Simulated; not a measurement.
## Geometry relaxation of C$_{2}$H$_{10}$F$_{2}$Si (part 2 of 3)

Continued. System: C$_{2}$H$_{10}$F$_{2}$Si. Method: RKS PBE0-D4/def2-TZVP. The geometry is a transition state displaced along its imaginary mode. The reaction was set up to form Si1–F7, H6–F9 and H2–H8 and to break Si1–H2, H6–F7 and H8–F9 (atoms counted from 1 in the order of the input); sticks are drawn by distance alone.

Geometry of the input (Å):
```
Si -0.2808  0.3539  -0.4588
H  -0.1121  0.4205  1.4709
C  -1.7114  -0.7564  0.2336
C  0.9582  -0.8151  -1.1226
H  -1.0970  1.2965  -1.2515
H  1.5537  1.6571  0.8941
F  0.7676  1.7089  -0.2621
H  0.3834  0.7518  1.6144
F  2.0057  1.5331  1.6803
H  -2.4905  -0.2293  0.7860
H  -2.2134  -1.1705  -0.6604
H  -1.3919  -1.6165  0.8365
H  0.4527  -1.6319  -1.6460
H  1.6185  -0.2730  -1.7965
H  1.5576  -1.2291  -0.3181
```

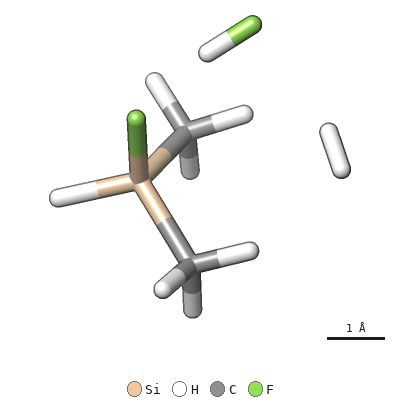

*The geometry at step 17 of the log (stick view, seen at a tilt).*

Trajectory as extended XYZ, continued:
```
15
Properties=species:S:1:pos:R:3:forces:R:3 step=3 energy=-15542.07720
Si   -0.3741    0.3647   -0.6381    0.4959   0.6243  -0.1106
H    -0.2690    0.3164    1.7284    0.6299   0.2115   0.5288
C    -1.6888   -0.6941    0.2239    0.2772   0.3485   0.1301
C     0.9405   -0.8097   -1.2024   -0.0025  -0.0016  -0.1161
H    -1.1748    1.1732   -1.5816    0.0487  -0.1532  -0.3463
H     1.6385    1.7077    0.9326    0.5799   0.0119   0.7010
F     0.6196    1.6866   -0.1690   -1.2206  -0.9911  -0.1489
H     0.4138    0.6254    1.9009   -0.6899  -0.3979   0.1361
F     2.1798    1.6020    1.7173   -0.1366   0.1311  -0.5153
H    -2.4452   -0.1511    0.7950    0.0517   0.0417  -0.0493
H    -2.1925   -1.1398   -0.6450   -0.0141   0.0052   0.0268
H    -1.2923   -1.5059    0.8428    0.0271   0.1602  -0.0941
H     0.4966   -1.6733   -1.7027    0.0527  -0.0136  -0.0487
H     1.6518   -0.3219   -1.8704   -0.0015  -0.0599  -0.0365
H     1.4964   -1.1801   -0.3316   -0.0979   0.0830  -0.0570
15
Properties=species:S:1:pos:R:3:forces:R:3 step=4 energy=-15542.46751
Si   -0.4041    0.3555   -0.7351    0.5731   0.6991   0.2185
H    -0.2841    0.2696    1.9183    0.6025   0.2120   0.4050
C    -1.6699   -0.6486    0.2146    0.0885   0.2060  -0.0810
C     0.9398   -0.8102   -1.2488    0.0155  -0.0233  -0.0036
H    -1.1652    1.1128   -1.7611    0.1067  -0.1864  -0.1575
H     1.6420    1.7199    0.9534    0.6791  -0.0627   0.7975
F     0.4847    1.6505   -0.1057   -0.9830  -0.8645  -0.3032
H     0.4026    0.5685    2.0700   -0.6041  -0.3268   0.1150
F     2.2556    1.6272    1.6826   -0.4286   0.1313  -0.7187
H    -2.4147   -0.0956    0.7894    0.0546   0.0728  -0.0489
H    -2.1954   -1.1260   -0.6251   -0.0879  -0.0546   0.0891
H    -1.2512   -1.4417    0.8403    0.0434   0.1411  -0.0787
H     0.5229   -1.6927   -1.7398    0.0473   0.0018  -0.0531
H     1.6697   -0.3372   -1.9068   -0.0027  -0.0364  -0.0422
H     1.4677   -1.1518   -0.3462   -0.1043   0.0906  -0.1384
15
Properties=species:S:1:pos:R:3:forces:R:3 step=6 energy=-15542.84416
Si   -0.4217    0.3365   -0.8441    0.1027   0.0689  -0.1055
H    -0.2755    0.1929    2.2995   -0.1699  -0.0867   0.0761
C    -1.6756   -0.5900    0.1582   -0.1945  -0.1838  -0.1508
C     0.9537   -0.8074   -1.3236    0.0722  -0.0102   0.1438
H    -1.1098    0.9886   -1.9880    0.0716  -0.0088  -0.0192
H     1.6384    1.7505    0.9762    0.3561  -0.0460   0.3002
F     0.2857    1.5869   -0.0595   -0.2170  -0.1518  -0.0279
H     0.3887    0.4904    2.4335    0.1908   0.0592   0.1184
F     2.3555    1.6747    1.5793   -0.3282   0.0465  -0.3245
H    -2.3757    0.0232    0.7281    0.0483   0.0708  -0.0340
H    -2.2652   -1.1506   -0.5884    0.0748   0.1079   0.1928
H    -1.2243   -1.3271    0.8261    0.0186   0.0754   0.0057
H     0.5695   -1.7035   -1.8176   -0.0125   0.0259  -0.0232
H     1.6923   -0.3381   -1.9741    0.0009   0.0210  -0.0337
H     1.4641   -1.1270   -0.4056   -0.0140   0.0118  -0.1182
15
Properties=species:S:1:pos:R:3:forces:R:3 step=8 energy=-15542.93342
Si   -0.4304    0.3076   -0.9138    0.0405   0.0056  -0.0021
H    -0.2678    0.1642    2.6903    0.0690   0.0279   0.0438
C    -1.7000   -0.5717    0.1075   -0.1612  -0.1601  -0.0778
C     0.9884   -0.7957   -1.3620    0.0164   0.0111   0.0659
H    -1.0577    0.9392   -2.0999    0.0017   0.0107  -0.0356
H     1.5903    1.7153    0.9246    0.0363  -0.0011   0.0028
F     0.1723    1.5605   -0.0595   -0.0110  -0.0332  -0.0011
H     0.4217    0.4539    2.7171   -0.0555  -0.0328   0.0142
F     2.3667    1.6444    1.4347   -0.0466  -0.0126  -0.0286
H    -2.3718    0.1186    0.6250    0.0428  -0.0153  -0.0402
H    -2.3121   -1.1926   -0.5645    0.0913   0.1016   0.1423
H    -1.2410   -1.2352    0.8458   -0.0223   0.0668  -0.0199
H     0.6230   -1.6856   -1.8814   -0.0047  -0.0005  -0.0172
H     1.7126   -0.2971   -2.0083    0.0060   0.0174  -0.0014
H     1.5060   -1.1257   -0.4555   -0.0026   0.0144  -0.0452
15
Properties=species:S:1:pos:R:3:forces:R:3 step=9 energy=-15542.94294
Si   -0.4348    0.2972   -0.9374    0.0371   0.0266   0.0482
H    -0.2518    0.1690    2.8846    0.5199   0.2004  -0.0586
C    -1.7120   -0.5670    0.0884   -0.0776  -0.0853   0.0252
C     1.0035   -0.7848   -1.3734   -0.0071   0.0123   0.0055
H    -1.0413    0.9214   -2.1378   -0.0193   0.0140  -0.0302
H     1.5729    1.6874    0.8723    0.0365  -0.0094   0.0512
F     0.1395    1.5556   -0.0671   -0.0007  -0.0465  -0.0530
H     0.4506    0.4455    2.7721   -0.5109  -0.2038   0.0943
F     2.3317    1.5886    1.4052   -0.0445  -0.0073  -0.0554
H    -2.3823    0.1512    0.5710    0.0348  -0.0497  -0.0424
H    -2.3206   -1.2192   -0.5502    0.0576   0.0600   0.0689
H    -1.2521   -1.1873    0.8645   -0.0400   0.0749  -0.0566
H     0.6516   -1.6722   -1.9075    0.0086   0.0049  -0.0056
H     1.7214   -0.2672   -2.0129    0.0001   0.0064   0.0068
H     1.5239   -1.1178   -0.4718    0.0055   0.0024   0.0016
15
Properties=species:S:1:pos:R:3:forces:R:3 step=11 energy=-15542.96068
Si   -0.4519    0.3063   -0.9959   -0.0335   0.0269  -0.0128
H    -0.1343    0.1798    3.1697    0.0672   0.0202  -0.0276
C    -1.7153   -0.5385    0.0635   -0.0257  -0.0122  -0.0279
C     1.0107   -0.7572   -1.3870    0.0173  -0.0135   0.0017
H    -1.0687    0.8740   -2.2221   -0.0027  -0.0051   0.0073
H     1.5087    1.5994    0.8518   -0.0974   0.0479  -0.0733
F     0.1036    1.6055   -0.1758    0.0251  -0.0497   0.0139
H     0.5134    0.4202    2.8789   -0.0739  -0.0291   0.0495
F     2.2454    1.4237    1.3905    0.0760  -0.0395   0.0368
H    -2.4452    0.1753    0.4517    0.0016   0.0071   0.0011
H    -2.2589   -1.2809   -0.5287    0.0155   0.0036   0.0031
H    -1.2523   -1.0540    0.9074    0.0113   0.0226   0.0174
H     0.7008   -1.6544   -1.9299   -0.0237   0.0041   0.0051
H     1.7350   -0.2252   -2.0072    0.0170   0.0108   0.0166
H     1.5093   -1.0739   -0.4672    0.0260   0.0059  -0.0110
15
Properties=species:S:1:pos:R:3:forces:R:3 step=13 energy=-15542.96120 accepted=F
Si   -0.4610    0.3226   -1.0360    0.0504  -0.0072  -0.0092
H    -0.0955    0.1119    3.4011    0.3834   0.1334  -0.2610
C    -1.7104   -0.4951    0.0575   -0.1215  -0.1246   0.1497
C     1.0228   -0.7274   -1.3941   -0.0307  -0.0043   0.0004
H    -1.0838    0.8420   -2.2799   -0.0003   0.0074   0.0021
H     1.4742    1.5513    0.7589    0.1790  -0.0756   0.1684
F     0.0823    1.6495   -0.2493   -0.0003  -0.0174  -0.0187
H     0.5104    0.3303    2.9947   -0.3793  -0.1338   0.2669
F     2.1823    1.2705    1.3046   -0.1977   0.0769  -0.1657
H    -2.5324    0.1943    0.2970    0.1573  -0.1679  -0.0420
H    -2.1364   -1.3766   -0.4483    0.0917   0.2209   0.1454
H    -1.2478   -0.8267    1.0002   -0.1381   0.0750  -0.2427
H     0.7287   -1.6346   -1.9306    0.0089   0.0246   0.0100
H     1.7473   -0.1890   -2.0091   -0.0061  -0.0031  -0.0077
H     1.5194   -1.0230   -0.4667    0.0036  -0.0043   0.0041
15
Properties=species:S:1:pos:R:3:forces:R:3 step=14 energy=-15542.94388 accepted=F
Si   -0.4429    0.3173   -1.0045   -0.4936   0.0716  -0.3527
H    -0.1241    0.1139    3.2889    0.0008  -0.0032   0.0041
C    -1.7161   -0.4906    0.0721   -0.0112  -0.1385  -0.0084
C     1.0087   -0.7488   -1.4051    0.1908  -0.0419   0.1339
H    -1.0586    0.8562   -2.2456   -0.0225   0.0133   0.0258
H     1.4856    1.5728    0.7898   -0.0025   0.0283   0.0096
F     0.0943    1.6441   -0.2202    0.1451  -0.0817   0.0365
H     0.5105    0.3475    2.9708    0.0026   0.0021   0.0048
F     2.2153    1.3277    1.3151   -0.0037  -0.0189  -0.0079
H    -2.5389    0.1758    0.3446    0.1628   0.0753   0.0397
H    -2.1661   -1.3317   -0.4609    0.0364  -0.0682  -0.0899
H    -1.2571   -0.8952    0.9769   -0.0505   0.0708   0.0762
H     0.7655   -1.6791   -1.9294   -0.1792   0.1372   0.1035
H     1.7219   -0.2050   -2.0271    0.0508   0.0517   0.0256
H     1.5021   -1.0049   -0.4653    0.1741  -0.0979  -0.0009
15
Properties=species:S:1:pos:R:3:forces:R:3 step=16 energy=-15542.96896
Si   -0.4576    0.3201   -1.0300   -0.0134   0.0149  -0.0037
H    -0.1042    0.1092    3.3442    0.0551   0.0193  -0.0244
C    -1.7120   -0.4999    0.0582    0.0088   0.0203  -0.0217
C     1.0220   -0.7316   -1.3909    0.0047  -0.0058   0.0026
H    -1.0784    0.8468   -2.2729    0.0059  -0.0052   0.0132
H     1.4680    1.5578    0.7802    0.0285  -0.0084   0.0201
F     0.0829    1.6448   -0.2386    0.0004  -0.0170  -0.0087
H     0.5217    0.3495    3.0098   -0.0535  -0.0214   0.0293
F     2.1935    1.2887    1.3011   -0.0338   0.0096  -0.0204
H    -2.5193    0.1898    0.3141   -0.0034  -0.0021   0.0027
H    -2.1521   -1.3583   -0.4563   -0.0069  -0.0092  -0.0044
H    -1.2554   -0.8558    0.9839    0.0073  -0.0017   0.0181
H     0.7240   -1.6393   -1.9231   -0.0014   0.0026   0.0043
H     1.7420   -0.1966   -2.0138    0.0038   0.0028  -0.0022
H     1.5252   -1.0252   -0.4660   -0.0020   0.0011  -0.0048
15
Properties=species:S:1:pos:R:3:forces:R:3 step=17 energy=-15542.96938
Si   -0.4577    0.3221   -1.0454   -0.0309   0.0248  -0.0109
H    -0.0794    0.0910    3.4125    0.0449   0.0149  -0.0235
C    -1.7095   -0.4867    0.0541   -0.0021  -0.0410   0.0198
C     1.0239   -0.7289   -1.3982    0.0151   0.0059  -0.0079
H    -1.0806    0.8347   -2.2933    0.0046  -0.0064   0.0136
H     1.4512    1.5495    0.7672    0.0304  -0.0114   0.0340
F     0.0803    1.6568   -0.2687    0.0079  -0.0215  -0.0105
H     0.5301    0.3304    3.0490   -0.0443  -0.0168   0.0259
F     2.1583    1.2627    1.3043   -0.0366   0.0153  -0.0298
H    -2.5312    0.1967    0.2835    0.0265  -0.0225   0.0004
H    -2.1317   -1.3683   -0.4404    0.0197   0.0443   0.0275
H    -1.2538   -0.8101    0.9952   -0.0317   0.0234  -0.0541
H     0.7302   -1.6421   -1.9228   -0.0070  -0.0002   0.0038
H     1.7420   -0.1961   -2.0260   -0.0042  -0.0021   0.0046
H     1.5280   -1.0115   -0.4710    0.0079  -0.0068   0.0070
15
Properties=species:S:1:pos:R:3:forces:R:3 step=19 energy=-15542.97027
Si   -0.4540    0.3221   -1.0794    0.0155   0.0013   0.0220
H    -0.0432    0.0327    3.5044    0.0489   0.0195  -0.0328
C    -1.6935   -0.4640    0.0492   -0.0132   0.0201  -0.0143
C     1.0229   -0.7406   -1.4208   -0.0025  -0.0122   0.0025
H    -1.0872    0.8116   -2.3297   -0.0018  -0.0001  -0.0061
H     1.4129    1.5726    0.7746    0.0393  -0.0220   0.0503
F     0.0972    1.6688   -0.3340   -0.0010  -0.0050  -0.0068
H     0.5335    0.3020    3.1090   -0.0509  -0.0221   0.0333
F     2.0832    1.2884    1.3587   -0.0475   0.0210  -0.0526
H    -2.5120    0.2222    0.2767   -0.0041   0.0090  -0.0044
H    -2.1213   -1.3538   -0.4197   -0.0056  -0.0144  -0.0124
H    -1.2293   -0.7668    0.9896    0.0240  -0.0085   0.0309
H     0.7202   -1.6651   -1.9212    0.0075   0.0118   0.0062
H     1.7371   -0.2248   -2.0665    0.0010  -0.0031  -0.0023
H     1.5337   -1.0051   -0.4908   -0.0096   0.0048  -0.0134
15
Properties=species:S:1:pos:R:3:forces:R:3 step=21 energy=-15542.97091
Si   -0.4482    0.3230   -1.0995   -0.0019   0.0101   0.0041
H    -0.0275   -0.0347    3.5561    0.0468   0.0256  -0.0379
C    -1.6779   -0.4390    0.0566    0.0044  -0.0084   0.0044
C     1.0268   -0.7451   -1.4316    0.0036  -0.0048  -0.0005
H    -1.0927    0.7847   -2.3554    0.0031  -0.0030   0.0053
H     1.3754    1.5846    0.7720   -0.0009   0.0010  -0.0036
F     0.1057    1.6871   -0.3879   -0.0038  -0.0142  -0.0049
H     0.5169    0.2689    3.1399   -0.0470  -0.0277   0.0371
F     2.0279    1.2909    1.3694   -0.0023  -0.0006   0.0007
H    -2.4973    0.2507    0.2710    0.0024  -0.0014  -0.0008
H    -2.1051   -1.3425   -0.3883    0.0050   0.0113   0.0062
H    -1.2052   -0.7167    1.0023   -0.0052   0.0043  -0.0124
H     0.7216   -1.6810   -1.9083    0.0014   0.0088   0.0044
H     1.7343   -0.2431   -2.0957   -0.0038  -0.0035   0.0048
H     1.5456   -0.9878   -0.5005   -0.0019   0.0024  -0.0068
15
Properties=species:S:1:pos:R:3:forces:R:3 step=22 energy=-15542.97115
Si   -0.4450    0.3236   -1.1098   -0.0042   0.0130   0.0112
H    -0.0271   -0.0774    3.5665    0.0268   0.0149  -0.0230
C    -1.6670   -0.4228    0.0648    0.0102  -0.0120   0.0018
C     1.0295   -0.7473   -1.4343    0.0064  -0.0031  -0.0050
H    -1.0967    0.7666   -2.3690    0.0038  -0.0039   0.0082
H     1.3564    1.5949    0.7649    0.0163  -0.0068   0.0145
F     0.1109    1.6987   -0.4205   -0.0038  -0.0186  -0.0068
H     0.5069    0.2375    3.1466   -0.0267  -0.0163   0.0224
F     1.9927    1.2966    1.3780   -0.0196   0.0078  -0.0171
H    -2.4854    0.2698    0.2735    0.0015  -0.0047   0.0008
H    -2.0960   -1.3333   -0.3645    0.0065   0.0178   0.0106
H    -1.1880   -0.6861    1.0119   -0.0108   0.0069  -0.0222
H     0.7224   -1.6905   -1.8952    0.0027   0.0080   0.0042
H     1.7325   -0.2546   -2.1102   -0.0060  -0.0052   0.0067
H     1.5540   -0.9755   -0.5028   -0.0031   0.0022  -0.0061
15
Properties=species:S:1:pos:R:3:forces:R:3 step=24 energy=-15542.97139
Si   -0.4398    0.3238   -1.1244   -0.0019   0.0195   0.0175
H    -0.0235   -0.1541    3.5700    0.0073   0.0036  -0.0059
C    -1.6511   -0.3961    0.0774    0.0093   0.0005  -0.0092
C     1.0339   -0.7522   -1.4359    0.0032  -0.0053  -0.0034
H    -1.1018    0.7371   -2.3880    0.0026  -0.0015   0.0046
H     1.3259    1.6157    0.7541    0.0149  -0.0071   0.0157
F     0.1199    1.7152   -0.4708   -0.0078  -0.0258  -0.0105
H     0.4949    0.1880    3.1534   -0.0066  -0.0044   0.0056
F     1.9364    1.3129    1.3910   -0.0163   0.0085  -0.0166
H    -2.4682    0.3007    0.2773   -0.0015  -0.0008  -0.0003
H    -2.0833   -1.3163   -0.3260    0.0022   0.0062   0.0032
H    -1.1638   -0.6364    1.0256   -0.0012   0.0011  -0.0040
H     0.7246   -1.7065   -1.8715    0.0038   0.0080   0.0041
H     1.7302   -0.2745   -2.1291   -0.0042  -0.0038   0.0052
H     1.5660   -0.9572   -0.5032   -0.0036   0.0014  -0.0059
15
Properties=species:S:1:pos:R:3:forces:R:3 step=26 energy=-15542.97151
Si   -0.4366    0.3233   -1.1365    0.0061   0.0162   0.0093
H     0.0003   -0.2364    3.5659    0.0140   0.0099  -0.0113
C    -1.6436   -0.3711    0.0834   -0.0023   0.0001  -0.0005
C     1.0359   -0.7594   -1.4301    0.0001  -0.0029   0.0000
H    -1.1019    0.7118   -2.4060    0.0012  -0.0007   0.0009
H     1.2979    1.6437    0.7463    0.0103  -0.0054   0.0108
F     0.1259    1.7270   -0.5126   -0.0065  -0.0188  -0.0071
H     0.4972    0.1401    3.1520   -0.0127  -0.0103   0.0111
F     1.8887    1.3464    1.4039   -0.0112   0.0060  -0.0118
H    -2.4610    0.3289    0.2706    0.0008  -0.0011  -0.0011
H    -2.0761   -1.3004   -0.2980    0.0016   0.0026   0.0006
H    -1.1530   -0.5898    1.0350   -0.0003  -0.0002  -0.0014
H     0.7263   -1.7227   -1.8451    0.0008   0.0052   0.0022
H     1.7305   -0.2961   -2.1344   -0.0004  -0.0015   0.0022
H     1.5697   -0.9451   -0.4944   -0.0016   0.0008  -0.0039
15
Properties=species:S:1:pos:R:3:forces:R:3 step=27 energy=-15542.97156
Si   -0.4360    0.3229   -1.1411    0.0068   0.0128   0.0014
H     0.0215   -0.2752    3.5596    0.0200   0.0152  -0.0157
C    -1.6450   -0.3601    0.0830   -0.0037  -0.0031   0.0043
C     1.0364   -0.7630   -1.4235   -0.0002  -0.0015   0.0032
H    -1.0988    0.7007   -2.4151    0.0004  -0.0008   0.0018
H     1.2858    1.6583    0.7429    0.0125  -0.0073   0.0164
F     0.1263    1.7315   -0.5287   -0.0038  -0.0141  -0.0040
H     0.5094    0.1177    3.1498   -0.0192  -0.0157   0.0154
F     1.8680    1.3660    1.4105   -0.0139   0.0080  -0.0180
H    -2.4633    0.3410    0.2619    0.0025  -0.0022  -0.0016
H    -2.0761   -1.2935   -0.2902    0.0019   0.0044   0.0009
H    -1.1561   -0.5694    1.0377   -0.0018   0.0008  -0.0043
H     0.7271   -1.7296   -1.8307   -0.0002   0.0041   0.0017
H     1.7325   -0.3061   -2.1305   -0.0009  -0.0008   0.0021
H     1.5685   -0.9410   -0.4853   -0.0005   0.0001  -0.0034
15
Properties=species:S:1:pos:R:3:forces:R:3 step=29 energy=-15542.97168
Si   -0.4373    0.3228   -1.1463    0.0022  -0.0012  -0.0024
H     0.0839   -0.3489    3.5392    0.0354   0.0317  -0.0314
C    -1.6589   -0.3424    0.0754   -0.0008  -0.0026   0.0068
C     1.0367   -0.7688   -1.3986   -0.0017   0.0037   0.0035
H    -1.0877    0.6827   -2.4322    0.0037  -0.0025   0.0061
H     1.2669    1.6885    0.7361    0.0153  -0.0084   0.0191
F     0.1196    1.7393   -0.5487    0.0013  -0.0039   0.0006
H     0.5477    0.0743    3.1303   -0.0350  -0.0323   0.0303
F     1.8442    1.4094    1.4135   -0.0170   0.0088  -0.0220
H    -2.4800    0.3604    0.2344    0.0052  -0.0061  -0.0015
H    -2.0844   -1.2822   -0.2882    0.0004   0.0068   0.0022
H    -1.1801   -0.5368    1.0386   -0.0044   0.0030  -0.0109
H     0.7300   -1.7402   -1.7962   -0.0008   0.0026   0.0009
H     1.7408   -0.3225   -2.1046   -0.0015  -0.0011   0.0032
H     1.5589   -0.9355   -0.4528   -0.0021   0.0016  -0.0046
15
Properties=species:S:1:pos:R:3:forces:R:3 step=31 energy=-15542.97193
Si   -0.4426    0.3226   -1.1436   -0.0018  -0.0170  -0.0021
H     0.1762   -0.4350    3.4795    0.0455   0.0479  -0.0433
C    -1.6903   -0.3269    0.0611    0.0030   0.0089   0.0061
C     1.0367   -0.7726   -1.3502   -0.0048   0.0104   0.0064
H    -1.0661    0.6639   -2.4483    0.0069  -0.0038   0.0128
H     1.2553    1.7251    0.7243    0.0063  -0.0037   0.0093
F     0.1006    1.7474   -0.5541    0.0045   0.0022   0.0011
H     0.6129    0.0250    3.0792   -0.0454  -0.0488   0.0415
F     1.8397    1.4650    1.4027   -0.0076   0.0043  -0.0110
H    -2.5152    0.3777    0.1929    0.0151  -0.0140  -0.0020
H    -2.1073   -1.2715   -0.2995   -0.0010   0.0050   0.0034
H    -1.2319   -0.5085    1.0370   -0.0083   0.0044  -0.0192
H     0.7372   -1.7482   -1.7431    0.0006   0.0032   0.0025
H     1.7562   -0.3352   -2.0464   -0.0057  -0.0026   0.0079
H     1.5388   -0.9287   -0.3915   -0.0073   0.0038  -0.0133
```

Run time: a run of the PBE0-D4/def2-TZVP calculation behind this (15 atoms in its input) took 2.7 min of wall time on 8 threads of Arm Neoverse N1. Launch command: `dft run in.yaml --threads 8 --pin off --events-out ev --progress --plain --max-ram 19148MiB`. The host was shared with other jobs. The program was a development build.
